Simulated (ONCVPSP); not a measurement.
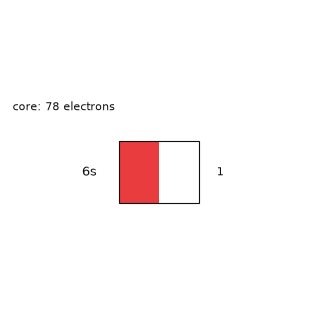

**Figure 1.** The valence shells of the reference configuration: a box for each of the 2l + 1 orbitals, shaded by the share of the shell that is filled, with the electron count at the right.

**Pseudopotential generation for Tl**

System: thallium (Tl, Z = 81), core [Xe] 4f14 5d10, reference valence 6s1 (an ion of charge +2), valence charge 3.
Method: ONCV potential, PBE, scalar-relativistic, made with ONCVPSP 4.0.1.

### What the run reported

```
quantity                      value
 outcome        ended with an error
hardware  1 CPU thread, shared host
```

### What went wrong

The generator stopped with the message “ERROR pspot: first pseudo wave function has node, program will stop”. In words: the optimised pseudo-wave of the first projector has a node, so the radial equation cannot be inverted for a potential. It was at work on the s channel when it stopped.

### The input
```
# ATOM AND REFERENCE CONFIGURATION
# atsym  z   nc   nv     iexc    psfile
  Tl 81.00   13    1        4      upf
#
#   n    l    f
    1    0    2.00
    2    0    2.00
    2    1    6.00
    3    0    2.00
    3    1    6.00
    3    2   10.00
    4    0    2.00
    4    1    6.00
    4    2   10.00
    4    3   14.00
    5    0    2.00
    5    1    6.00
    5    2   10.00
    6    0    1.00
#
# PSEUDOPOTENTIAL AND OPTIMIZATION
# lmax
    2
#
#   l,   rc,      ep,       ncon, nbas, qcut
    0    1.80    0.00    5    8    3.60
    1    1.95    0.08    4    9    3.80
    2    1.40    0.18    4    7    6.90
#
# LOCAL POTENTIAL
# lloc, lpopt,  rc(5),   dvloc0
    4    1    1.25    2.00
#
# VANDERBILT-KLEINMAN-BYLANDER PROJECTORs
# l, nproj, debl
    0    2    1.00
    1    2    2.70
    2    2    2.60
#
# MODEL CORE CHARGE
# icmod, fcfact, rcfact
    3    2.75    1.25
#
# LOG DERIVATIVE ANALYSIS
# epsh1, epsh2, depsh
   -2.00    5.00    0.02
#
# OUTPUT GRID
# rlmax, drl
    6.00    0.01
#
# TEST CONFIGURATIONS
# ncnf
    4
# nvcnf
#   n    l    f
    2
    6    0    2.00
    6    1    1.00
#
    1
    6    0    2.00
#
    2
    6    0    2.00
    6    1    0.50
#
    2
    6    0    0.00
    6    1    3.00
#
```

Launched with:
```bash
oncvpsp.x < Tl.dat > Tl.out
```

### Log (extracts)
```
ONCVPSP  (Optimized Norm-Conservinng Vanderbilt PSeudopotential)
scalar-relativistic version 4.0.1

#   n    l    f        energy (Ha)
    1    0    2.00    -3.1478287E+03
    2    0    2.00    -5.6099584E+02
    2    1    6.00    -4.8249540E+02
    3    0    2.00    -1.3440599E+02
    3    1    6.00    -1.1181804E+02
    3    2   10.00    -8.8445883E+01
    4    0    2.00    -3.0510044E+01
    4    1    6.00    -2.3107767E+01
    4    2   10.00    -1.4439415E+01
    4    3   14.00    -4.8478557E+00
    5    0    2.00    -5.4716946E+00
    5    1    6.00    -3.4546333E+00
    5    2   10.00    -1.2185285E+00
    6    0    1.00    -9.3243611E-01

Reference configufation results
  iterations    22
  all-electron total energy (Ha)   -2.02449918D+04

Begin loop to  construct optimized pseudo wave functions
and semi-local pseudopoentials for all angular momenta

   Wellstate for l =  0  n =  7
     eigenvalue =   0.0676
     asymptotic potential =   0.5676
     half-point radius =  3.4886

Calculating optimized projector #   1

 for l=   0

    Fraction of norm inside rc  0.267085
    Optimizing pswf for qcut=   3.60 a_B^-1,  ecut=   6.46 Ha
    Residual kinetic energy error=  1.85D-02 Ha
 ERROR pspot:  first pseudo wave function has node,          program will stop
 ERROR pspot: try changing psp parameters for this l
```

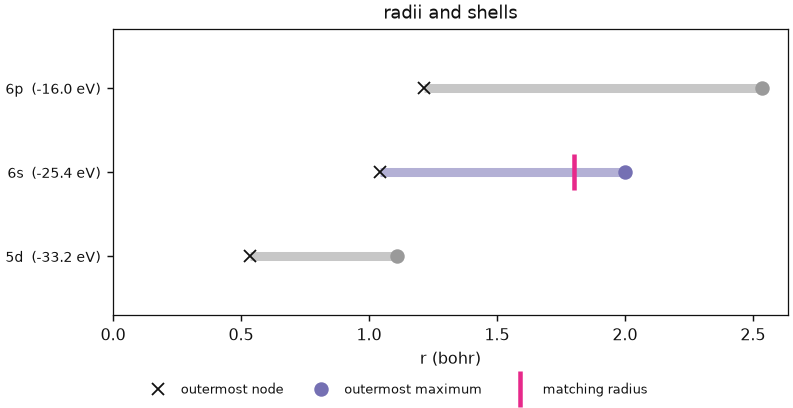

**Figure 2.** Outer shells of the all-electron reference atom: each bar runs from the outermost node (or the nucleus) to the outermost maximum of u(r); the tick is the radius chosen for the pseudo-wave. Shells without a tick have no pseudo-wave of their own. Levels, nodes and maxima are from ld1.x, scalar-relativistic.

- Radii against the shells: 6s: 1.80 bohr, between node and maximum.

The ONCVPSP run behind this lasted 0.3 s of wall time on one thread (processor not recorded).
